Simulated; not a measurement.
# Pt(111) / 1 layer Pd(111) / Pt(111): conductance against the energy step

A convergence study of Pt(111) / 1 layer Pd(111) / Pt(111) over the energy step.

Main program and level: unnamed code; plane-wave DFT, PBE, PAW files; ballistic transport by layer matching (Landauer), zero bias.

## (1) Starting point

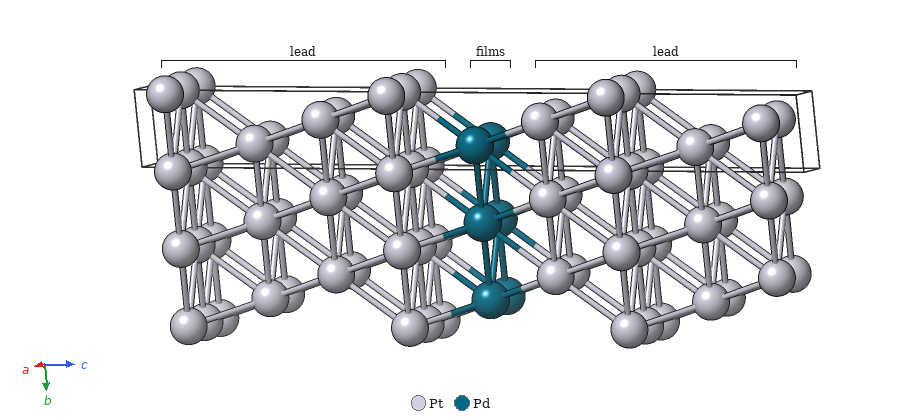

The cell as given, from the side, with the c axis across the page (platinum light grey, palladium blue). 2×3×1 cells are drawn. Some periodic images of atoms are drawn too.

The cell holds 9 atoms: 8 Pt and 1 Pd. Its edges and angles: a = 2.773 Å, b = 2.773 Å, c = 20.323 Å, α = 90.0°, β = 90.0°, γ = 120.0°. It derives from Pt and Pd. Regions: lead, 8 atoms (8 Pt); films, 1 atom (1 Pd). The structure is stacked along c, and the current runs across the ab planes.

## (2) Rung 1

This rung of a ladder sets the energy step to 0.038 eV. Energies from -0.27 to 0.27 eV in steps of 0.038 eV cover the slope of the Fermi function at 300 K, so the program can form a conductance.

input.yaml reads:

```yaml
crystal:
  lattice:
    - [2.7731313745, 0.0, 0.0]
    - [-1.3865656872, 2.4016022183, 0.0]
    - [0.0, 0.0, 20.3232959619]
  atoms:
    - { symbol: Pt, position: [0.0, 0.0, 0.0557058336] }
    - { symbol: Pt, position: [0.3333333333, 0.6666666667, 0.1671175008] }
    - { symbol: Pt, position: [0.6666666667, 0.3333333333, 0.2785291679] }
    - { symbol: Pt, position: [0.0, 0.0, 0.3899408351] }
    - { symbol: Pd, position: [0.3333333333, 0.6666666667, 0.5] }
    - { symbol: Pt, position: [0.6666666667, 0.3333333333, 0.6100591649] }
    - { symbol: Pt, position: [0.0, 0.0, 0.7214708321] }
    - { symbol: Pt, position: [0.3333333333, 0.6666666667, 0.8328824992] }
    - { symbol: Pt, position: [0.6666666667, 0.3333333333, 0.9442941664] }
kpoints:
  mp_grid: { grid: [13, 13, 2] }
hamiltonian:
  xc: pbe
scf:
  occupations: { method: fermi_dirac, width: 0.1 }
output:
  transmission:
    leads: [[0, 1]]
    kmesh: [20, 20]
    e_range: [-0.27, 0.27]
    de: 0.038
```

Launch:

```console
$ dft run input.yaml --threads 4 --pin off --max-ram 8192MiB --backend cpu --events-out ev --progress --plain --runs-dir out
```

Numbers of over 12 decimals in the logs are rounded to 6 here.

Log:

```text
Engine: dft, x86_64-unknown-linux-gnu
Pseudopotentials: kind: paw
Pseudopotential: Pt, paw, valence charge 18, recommended cutoff 420 eV (normal), Pt.paw
Pseudopotential: Pd, paw, valence charge 18, recommended cutoff 420 eV (normal), Pd.paw
Functional definition: PBE
  parameter kappa = 0.804
  parameter beta = 0.066725
  exchange = pbe_x(kappa = kappa, mu = beta*pi^2/3)
  correlation = pbe_c(beta = beta)
Crystal: 9 atoms, lattice volume = 135.352 Å³
Basis set: ecut = 420 eV, 2647 PW (Γ)
Bands: 98, of which v1, the nominal top of the filled ones, is band 81 counted from 1 (80 counted from 0)
Symmetry: 12 space group operations
Space group: P-3m1 (ITA 164), of the structure as read, at distance tolerance 5.1e-5 Å
k-points: 42 of 338
Non-local potential: Pt, projectors of the file, l = 0: 3, l = 1: 2, l = 2: 2, l = 3: 1
Non-local potential: Pd, projectors of the file, l = 0: 2, l = 1: 2, l = 2: 2, l = 3: 1
PAW form: soft (Blöchl's): semilocal exchange-correlation on the pseudo side does not see the compensation charge
PAW one-centre angular grid: Pt, 590 points (default); XC on 64 Gauss nodes
PAW one-centre angular grid: Pd, 590 points (default); XC on 64 Gauss nodes
Initial density: superposition of atomic densities (neutral atoms: chi_scale 0, normalization atom), corrected by the library's trained network
Initial wavefunctions: pseudopotential atomic-orbital guess
Functional: x = pbe(κ = 0.804, μ = 0.219515), c = pbe(β = 0.066725)
SCF iter   1: F=—  HF=-107157.124735 eV  |F-HF|=—  |Δ(HF+E_count)|=         —  Δρ=5.53e-3  dr2=8.44e-1  ethr=1.77e-3  ⟨swp⟩=5.4  Hψ=14086  notcnv=0  defer=135
preconditioner: auto → Kerker (q_TF=auto, 2.811 Å⁻¹)  [metal: Δε(μ)=0.006 eV  Ē_g=9.150 eV  σ=0.100 eV  W_gap=0.01  n_scr=60 (ndim 8)  ℏωp=30.3 eV  f_vac=0.000  D(μ)=16.27/eV (n_scr^D=222)]
SCF iter   2: F=—  HF=-107157.128472 eV  |F-HF|=—  |Δ(HF+E_count)|=   3.74e-3  Δρ=2.72e-3  dr2=2.59e-1  ethr=5.21e-4  ⟨swp⟩=1.1  Hψ=4758  notcnv=0  defer=128
SCF iter   3: F=—  HF=-107157.128906 eV  |F-HF|=—  |Δ(HF+E_count)|=   4.34e-4  Δρ=4.16e-4  dr2=1.43e-2  ethr=1.60e-4  ⟨swp⟩=1.0  Hψ=3886  notcnv=0  defer=128
SCF iter   4: F=—  HF=-107157.128756 eV  |F-HF|=—  |Δ(HF+E_count)|=   1.50e-4  Δρ=1.44e-4  dr2=8.41e-4  ethr=8.83e-6  ⟨swp⟩=1.0  Hψ=3886  notcnv=0  defer=128
SCF iter   5: F=—  HF=-107157.128748 eV  |F-HF|=—  |Δ(HF+E_count)|=   7.31e-6  Δρ=5.56e-5  dr2=3.48e-5  ethr=5.19e-7  ⟨swp⟩=1.0  Hψ=3886  notcnv=0  defer=128
SCF iter   6: F=—  HF=-107157.128737 eV  |F-HF|=—  |Δ(HF+E_count)|=   1.13e-5  Δρ=2.07e-5  dr2=3.18e-6  ethr=2.15e-8  ⟨swp⟩=1.0  Hψ=3886  notcnv=0  defer=128
SCF iter   7: F=—  HF=-107157.128737 eV  |F-HF|=—  |Δ(HF+E_count)|=   3.22e-9  Δρ=5.14e-6  dr2=1.59e-7  ethr=1.96e-9  ⟨swp⟩=1.1  Hψ=3896  notcnv=0  defer=128
SCF iter   8: F=-107157.128737 eV  HF=-107157.128737 eV  |F-HF|=1.03e-8  |Δ(HF+E_count)|=  2.76e-10  Δρ=1.15e-6  dr2=1.14e-8  ethr=6.17e-11  ⟨swp⟩=7.4  Hψ=9616  notcnv=0
SCF 1 converged in 8 iterations: F = -107157.128737 eV  dr2 = 1.14e-8
  greatest PAW one-centre occupation: 1.000 electrons in one spin orbital (limit 2), on the Pt atom at site 5 (counted from 0), in its partial waves of l = 0
transmission: 156 of 1540 steps passed
transmission: 308 of 1540 steps passed
[...]
transmission: 1540 of 1540 steps passed
SCF converged after 8 iterations
Free energy (F): -107157.128737 eV
Harris-Foulkes:  -107157.128737 eV  (|F-HF|=1.03e-8)
Internal energy: -107156.614074 eV  (E = F + TS)
E sigma→0 (E₀):  -107156.871406 eV
Entropy (-TS):   -0.514663 eV (-57.185 meV/atom)
Fermi energy:    23.020943 eV
--- Per-component energies (eV) ---
  E_band       = -1161.454593
  E_kinetic    = 5620.654365
  E_local      = -13440.228770  (includes V_loc(G=0)·N_el)
  E_nonlocal   = 1815.367007
  E_hartree    = 5059.330505
  E_xc         = -2266.156492
  E_vxc        = -2638.815981  (∫ρ·V_xc dr)
  E_paw        = -79382.224633  (= ΣΔE_a)
  E_vpaw       = -2637.096078  (= ΣTr[D̂ρ^β])
  E_aug_tail   = 0.001835  (compensation charges beyond the density's cutoff)
  E_ewald      = -24563.357892
  E_smearing   = -0.514663  (= −TS)
  E_closure    = 0.000000  (closes the sum)
  Σ components = -107157.128737   (vs F -107157.128737, Δ=0.00e0)
--- Band table (eV; the first three rows and the last of 42) ---
  k-point 0: bands = [... 77 lower, 21.4634, 21.4908, 21.4908, 22.0407, 22.1825, 22.1825, 22.2332, 22.2332, ... 13 higher]
  k-point 1: bands = [... 77 lower, 21.4683, 21.4683, 21.7527, 21.7527, 21.7971, 21.7971, 22.6145, 22.6145, ... 13 higher]
  k-point 2: bands = [... 77 lower, 21.4276, 21.5069, 21.5652, 21.8006, 21.8479, 21.9253, 22.3008, 22.5447, ... 13 higher]
  k-point 41: bands = [... 77 lower, 22.7726, 22.8244, 22.8480, 23.0964, 26.6999, 26.8328, 27.7030, 27.7400, ... 13 higher]
--- Transmission ---
  basis      : 61 plane waves across, 35 finite elements along
  points     : 44, standing for a mesh of 20 x 20
  filling    : by the input's occupations and mesh, since the crystals that have channels conduct as metals do. If one of these is a semiconductor, that mesh has misplaced its level
  energies   : 15 from -0.270000 to 0.262000 eV about the Fermi level, 0.038000 eV apart; the leads are filled to 0.000000 eV, and channels, transmission and decay are at -0.004000 eV
  crystal 0  : Pt1, at the sites [0, 1], period 2.2643 Å, over 18.11 Å; its Hamiltonian steps by up to 1.4 meV
    offset         : up to 0.0000 Å between an atom of the period and one for which it stands
    filled         : 6.0 meV over the level at which it is neutral
    channels       : 1.700000e0 a spin
    conductance    : 1.9885e15 S/m² at 300 K; may be off by some 0.0 % by where its bands' edges are placed, 5.9 % from the k-mesh, 0.9 % from the distance to neutral
    slowest decay  : 0.1177 /Å at (0.3500, 0.3000)
  junction   : crystal 0 to crystal 0, 0.70 to 18.76 Å
    transmission   : 1.504266e0 a spin
    conductance    : 1.7396e15 S/m² at 300 K (1.7945e15 on every other point, 1.7527e15 on every other energy)
    error estimate : 0.8 % from the energy spacing and 0.8 % from band edges of the leads and from resonances (wavevectors taken as independent; lower de), 5.7 % from the k-mesh, 0.9 % from the steps of its leads' Hamiltonians or their offsets (lay more layers), 1.0 % from the distance to neutral
    resistance     : 7.1037e-5 Ω µm² beyond half of each lead's own
```

Run time: 17 s. Hardware: 4 threads of Intel Xeon 6975P-C (Granite Rapids), shared host; peak memory 0.83 GiB.

Reading the cycles: dr2 is the Hartree energy of the density residual (eV), the measure of convergence; HF is the Harris–Foulkes estimate of the energy, which meets the free energy F at convergence.

Numbers from this step:

* free energy: -107157.1287 eV
* energy at zero smearing: -107156.8714 eV
* Fermi energy: 23.02 eV
* cell area: 6.660 Å²
* step of the lead's potential: 1.4 meV
* ballistic conductance of the lead: 1.99e15 S/m²
* estimated errors of the lead's conductance: 0, 5.9, 0.9 % (band edges, k-mesh, distance from neutral)
* lead conductance per cell: 1.709 G₀
* conductance of the junction: 1.74e15 S/m²
* junction conductance per cell: 1.495 G₀
* estimated errors of the junction's conductance: 0.8, 0.8, 5.7, 0.9, 1 % (energy step, band edges, k-mesh, leads' steps, distance from neutral)
* area resistance that the stack adds (contact term taken off, spin by spin): 0.07104 fΩ m²

Per spin. The transmission, zone mean by energy, zero at the Fermi level:

| energy (eV) | transmission, zone mean |
| --- | --- |
| -0.270 | 1.78 |
| -0.232 | 1.81 |
| -0.194 | 1.81 |
| -0.156 | 1.85 |
| -0.118 | 1.82 |
| -0.080 | 1.76 |
| -0.042 | 1.56 |
| -0.004 | 1.50 |
| 0.034 | 1.41 |
| 0.072 | 1.33 |
| 0.110 | 1.25 |
| 0.148 | 1.27 |
| 0.186 | 1.11 |
| 0.224 | 1.05 |
| 0.262 | 1.05 |

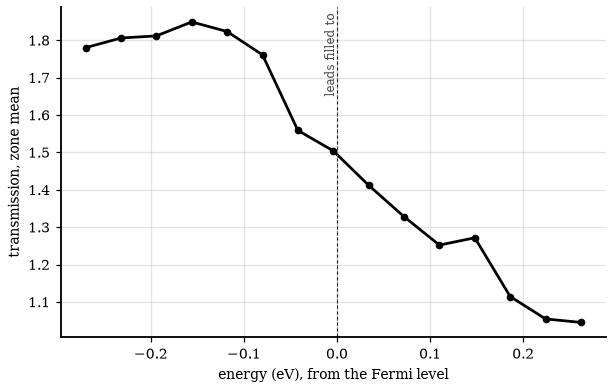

Transmission, zone mean, plotted against energy.

Per spin. The open channels, zone mean, lead by energy, zero at the Fermi level:

| energy (eV) | open channels, zone mean, lead |
| --- | --- |
| -0.270 | 1.90 |
| -0.232 | 1.93 |
| -0.194 | 2.02 |
| -0.156 | 2.06 |
| -0.118 | 2 |
| -0.080 | 1.96 |
| -0.042 | 1.77 |
| -0.004 | 1.7 |
| 0.034 | 1.60 |
| 0.072 | 1.54 |
| 0.110 | 1.43 |
| 0.148 | 1.45 |
| 0.186 | 1.28 |
| 0.224 | 1.18 |
| 0.262 | 1.21 |

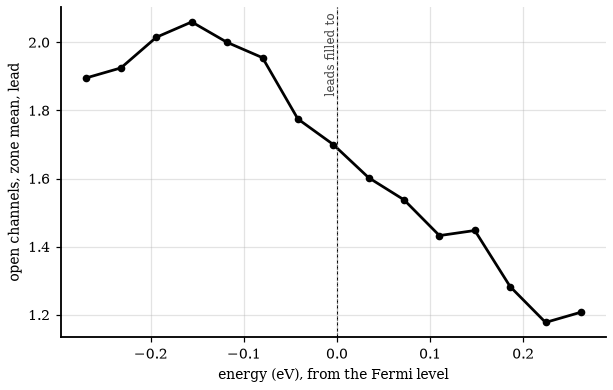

Open channels, zone mean, lead against energy.

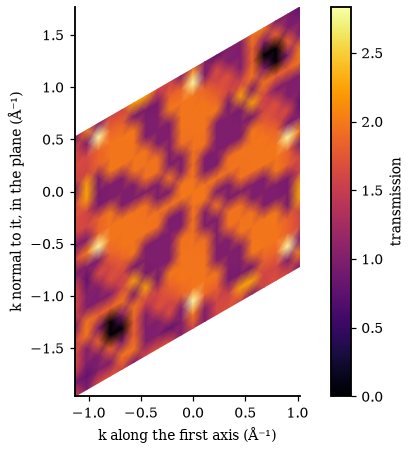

Transmission over k1 and k2. At -0.0040 eV from the Fermi level (the log's summary may quote the solved energy on the other side of it).

The lead's potential steps by 1.4 meV from period to period, small in itself. The program estimates the junction's conductance to 5.7 % from the k-mesh, 1 % from the leads' distance from neutral and 0.9 % from their steps.

By hand: 1/G − 1/G_lead = 1/1.740 − 1/1.988 = 0.0720 fΩ m² with G in 10¹⁵ S/m².

## (3) Rung 2

This rung of a ladder sets the energy step to 0.026 eV.

Changes to input.yaml since step 2:

```diff
@@ -26,2 +26,2 @@
     e_range: [-0.27, 0.27]
-    de: 0.038
+    de: 0.026
```

Log:

```text
[...]
Crystal: 9 atoms, lattice volume = 135.352 Å³
Basis set: ecut = 420 eV, 2647 PW (Γ)
Bands: 98, of which v1, the nominal top of the filled ones, is band 81 counted from 1 (80 counted from 0)
Symmetry: 12 space group operations
[...]
k-points: 42 of 338
[...]
--- Transmission ---
  basis      : 61 plane waves across, 35 finite elements along
  points     : 44, standing for a mesh of 20 x 20
[...]
filled         : 6.0 meV over the level at which it is neutral
    channels       : 1.700000e0 a spin
[...]
slowest decay  : 0.1125 /Å at (0.3500, 0.3000)
  junction   : crystal 0 to crystal 0, 0.70 to 18.76 Å
    transmission   : 1.502565e0 a spin
[...]
resistance     : 7.1983e-5 Ω µm² beyond half of each lead's own
[key lines of the parts left out:]
SCF converged after 8 iterations
Free energy (F): -107157.128737 eV
Fermi energy:    23.020943 eV
```

Run time: 20 s. Hardware: 4 threads; peak memory 0.82 GiB; 68 s of CPU time.

This step gave:

```
estimated errors of the junction's conductance                             : 0, 1, 5.7, 0.9, 1 % (energy step, band edges, k-mesh, leads' steps, distance from neutral)
area resistance that the stack adds (contact term taken off, spin by spin) : 0.07198 fΩ m²
```

The conductance of the junction is 1.7e15 S/m², 0.0057 % under the 1.7e15 S/m² of the last finished run, within the error estimates, leads' steps apart, of 5.7 and 5.7 %.

## (4) Rung 3

This rung of a ladder sets the energy step to 0.013 eV.

Changes to input.yaml since step 3:

```diff
@@ -26,2 +26,2 @@
     e_range: [-0.27, 0.27]
-    de: 0.026
+    de: 0.013
```

Log:

```text
[...]
Crystal: 9 atoms, lattice volume = 135.352 Å³
Basis set: ecut = 420 eV, 2647 PW (Γ)
Bands: 98, of which v1, the nominal top of the filled ones, is band 81 counted from 1 (80 counted from 0)
Symmetry: 12 space group operations
[...]
k-points: 42 of 338
[...]
--- Transmission ---
  basis      : 61 plane waves across, 35 finite elements along
  points     : 44, standing for a mesh of 20 x 20
[...]
filled         : 5.8 meV over the level at which it is neutral
    channels       : 1.692500e0 a spin
[...]
slowest decay  : 0.1235 /Å at (0.3500, 0.3000)
  junction   : crystal 0 to crystal 0, 0.70 to 18.76 Å
    transmission   : 1.495923e0 a spin
[...]
resistance     : 7.1971e-5 Ω µm² beyond half of each lead's own
[key lines of the parts left out:]
SCF converged after 8 iterations
Free energy (F): -107157.128737 eV
Fermi energy:    23.020943 eV
```

Wall time 25 s (4 threads); peak memory 0.81 GiB.

This step gave:

```
estimated errors of the junction's conductance                             : 0, 0, 5.7, 1, 1 % (energy step, band edges, k-mesh, leads' steps, distance from neutral)
area resistance that the stack adds (contact term taken off, spin by spin) : 0.07197 fΩ m²
```

The conductance of the junction is 1.7e15 S/m², 0 % under the 1.7e15 S/m² of the last finished run, within the error estimates, leads' steps apart, of 5.7 and 5.7 %.

## (5) Rung 4

This rung of a ladder sets the energy step to 0.0065 eV.

Changes to input.yaml since step 4:

```diff
@@ -26,2 +26,2 @@
     e_range: [-0.27, 0.27]
-    de: 0.013
+    de: 0.0065
```

Log:

```text
[...]
Crystal: 9 atoms, lattice volume = 135.352 Å³
Basis set: ecut = 420 eV, 2647 PW (Γ)
Bands: 98, of which v1, the nominal top of the filled ones, is band 81 counted from 1 (80 counted from 0)
Symmetry: 12 space group operations
[...]
k-points: 42 of 338
[...]
--- Transmission ---
  basis      : 61 plane waves across, 35 finite elements along
  points     : 44, standing for a mesh of 20 x 20
[...]
filled         : 5.8 meV over the level at which it is neutral
    channels       : 1.692500e0 a spin
[...]
slowest decay  : 0.1235 /Å at (0.3500, 0.3000)
  junction   : crystal 0 to crystal 0, 0.70 to 18.76 Å
    transmission   : 1.495923e0 a spin
[...]
resistance     : 7.1998e-5 Ω µm² beyond half of each lead's own
[key lines of the parts left out:]
SCF converged after 8 iterations
Free energy (F): -107157.128737 eV
Fermi energy:    23.020943 eV
```

Elapsed: 40 s, on 4 threads; peak memory 0.83 GiB.

This step gave:

```
area resistance that the stack adds (contact term taken off, spin by spin) : 0.07200 fΩ m²
```

The conductance of the junction is 1.7e15 S/m², 0.0057 % under the 1.7e15 S/m² of the last finished run, within the error estimates, leads' steps apart, of 5.7 and 5.7 %.

## (6) Cost and result by level

Times are for 4 threads of Intel Xeon 6975P-C (Granite Rapids), shared host. Results by setting:

| no. | rung (eV) | conductance of the junction (S/m²) | area resistance that the stack adds (contact term taken off, spin by spin) (fΩ m²) | time | memory (GiB) |
| --- | --- | --- | --- | --- | --- |
| 1 | 0.0065 | 1.74e15 | 0.07200 | 40 s | 0.83 |
| 2 | 0.013 | 1.74e15 | 0.07197 | 25 s | 0.81 |
| 3 | 0.026 | 1.74e15 | 0.07198 | 20 s | 0.82 |
| 4 | 0.038 | 1.74e15 | 0.07104 | 17 s | 0.83 |

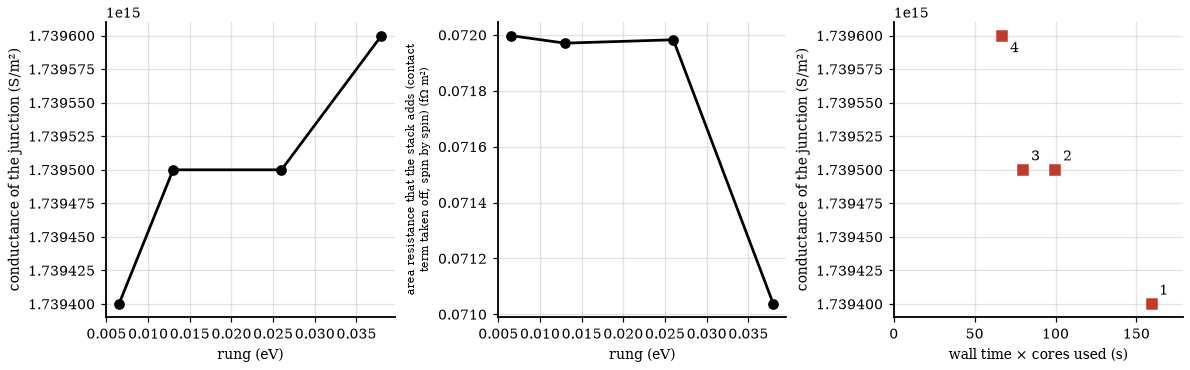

The series as plots; the last panel sets the first result against cost, with the runs numbered as in the table.

The runs together. The transmission, zone mean by energy, zero at the Fermi level:

| energy (eV) | 0.0065 | 0.013 | 0.026 | 0.038 |
| --- | --- | --- | --- | --- |
| -0.2505 | 1.78 | 1.77 | 1.76 | 1.79 |
| -0.1985 | 1.80 | 1.81 | 1.81 | 1.81 |
| -0.1530 | 1.84 | 1.84 | 1.84 | 1.85 |
| -0.1400 | 1.86 | 1.86 | 1.86 | 1.84 |
| -0.1010 | 1.84 | 1.84 | 1.81 | 1.80 |
| -0.0490 | 1.58 | 1.58 | 1.61 | 1.60 |
| 0.0030 | 1.50 | 1.50 | 1.48 | 1.49 |
| 0.0485 | 1.37 | 1.37 | 1.38 | 1.38 |
| 0.1005 | 1.30 | 1.28 | 1.30 | 1.27 |
| 0.1525 | 1.25 | 1.25 | 1.23 | 1.25 |
| 0.1980 | 1.12 | 1.12 | 1.12 | 1.10 |
| 0.2500 | 1.00 | 1.00 | 1.00 | 1.05 |

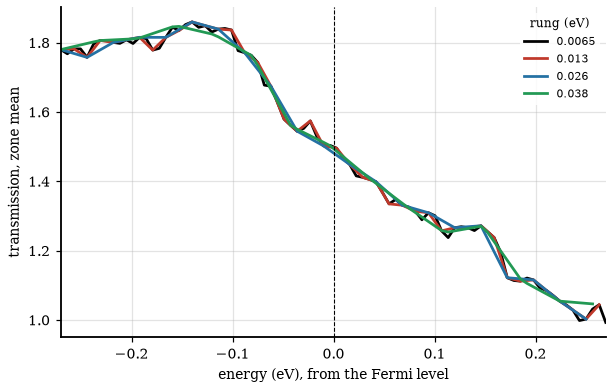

Transmission, zone mean, plotted against energy.

## (7) Outcome

| Item | Value |
| --- | --- |
| conductance, energy step 0.038 | 1.740×10¹⁵ S/m² |
| conductance, energy step 0.026 | 1.740×10¹⁵ S/m² |
| conductance, energy step 0.013 | 1.740×10¹⁵ S/m² |
| conductance, energy step 0.0065 | 1.739×10¹⁵ S/m² |

What this shows: Over the ladder the conductance spans 0.011 %. Distance from the last rung (0.0065, 40 s): 0.038: 0.011 % in 17 s; 0.026: 0.0057 % in 20 s; 0.013: 0.0057 % in 25 s. From 0.038 on, every rung lies within 2 % of the last, at 42 % of its time. The area resistance, a difference of two terms and so more sensitive, spans 0.0710 to 0.0720 fΩ m² over the rungs at advised settings. The last rung is a reference, not a proven limit, and errors from the settings that all rungs share don't show in this ladder. Spin-orbit coupling is left out, which matters for Pt. Pd(111) is stretched by 0.82 % in plane to fit Pt(111).

[Logs are printed without paths, hosts, clocks, repeated set-up lines and the standing remarks that a program may print on its own settings, such as how far it seeks lower states.]

[Hosts, paths, dates, database ids (printed as entryN), source tags and the programs' standing remarks are cut or masked in the printed files.]
